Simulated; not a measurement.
# Density of states of amorphous 59SiO₂-29PbO-12Li₂O (mol %)

Amorphous 59SiO₂-29PbO-12Li₂O (mol %). The cell has 133 atoms. It was melted and quenched with a classical force field, with Sr in place of Pb, then relaxed with the functional used here. Computed with PBE (a plane-wave cutoff of 420 eV and the Γ point alone). The curves show what each element contributes.

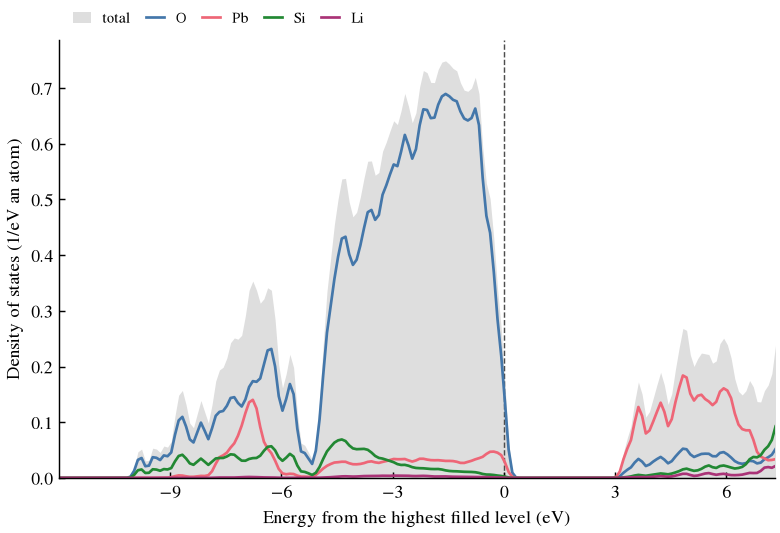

Filled and empty levels are 3.3 eV apart. Only the Γ point was run; other k-points may narrow this a little. The uppermost 1.5 eV of filled states are almost all O p. In the first eV above the gap, Pb p has the largest share (about 70 %). The coloured curves come from projections on atomic orbitals, which miss part of the empty states. PBE as a rule gives too small a gap. Spin–orbit coupling is left out. Another cell of the same composition would give somewhat different levels, above all at the edges of the gap, where single levels can stand apart from the rest.

Measured cost: 95 s on 4 threads of AMD EPYC 7R43 (Zen 3), shared host (SCF and DOS, PBE, Li12Si29Pb14O78, 133 atoms, k-mesh 1×1×1, cutoff 420 eV).
